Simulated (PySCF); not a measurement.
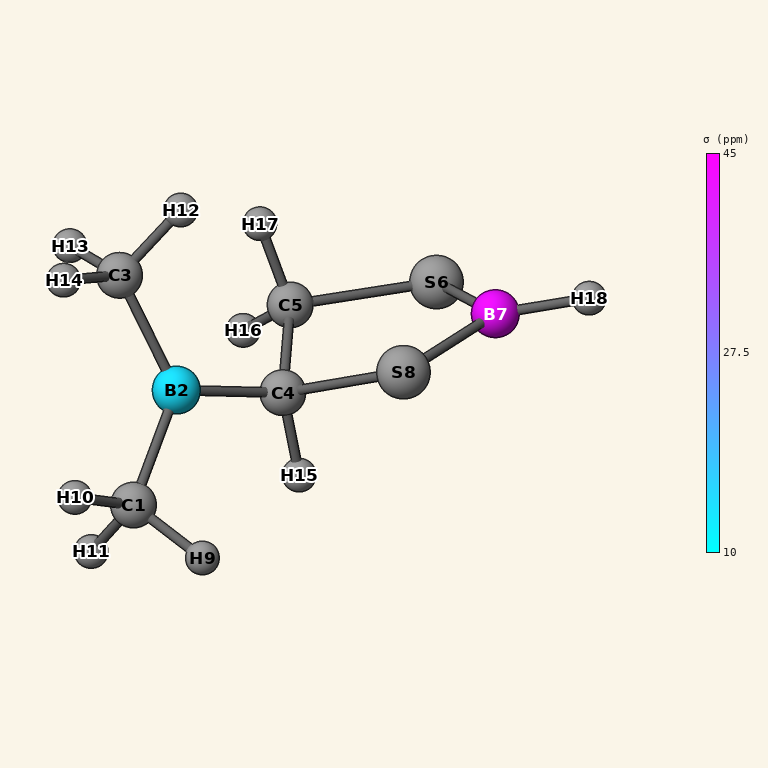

Atoms are coloured by their isotropic NMR shieldings (B only, the others grey). The geometry was computed by an optimisation with GFN2-xTB. No frequency run is at hand to confirm it as a minimum. Properties computed with GIAO PBE0/pcSseg-1 NMR shielding, non-relativistic, gas phase (PySCF 2.14.0).

Give the isotropic NMR shieldings of the B atoms atom by atom.

| atom | σ (ppm) |
| --- | --- |
| B2 | 14.2 |
| B7 | 42.5 |

The geometry is semi-empirical. Around B such bond lengths and angles can be off by a tenth of an ångström or more and by several degrees, and values that hang on the shape move with them.

Run time: the PBE0/pcSseg-1 NMR shielding run behind this (18 atoms in its input) took 38 s on one thread of Arm Neoverse V1, with a peak memory of 0.92 GiB. The host was shared with other jobs.
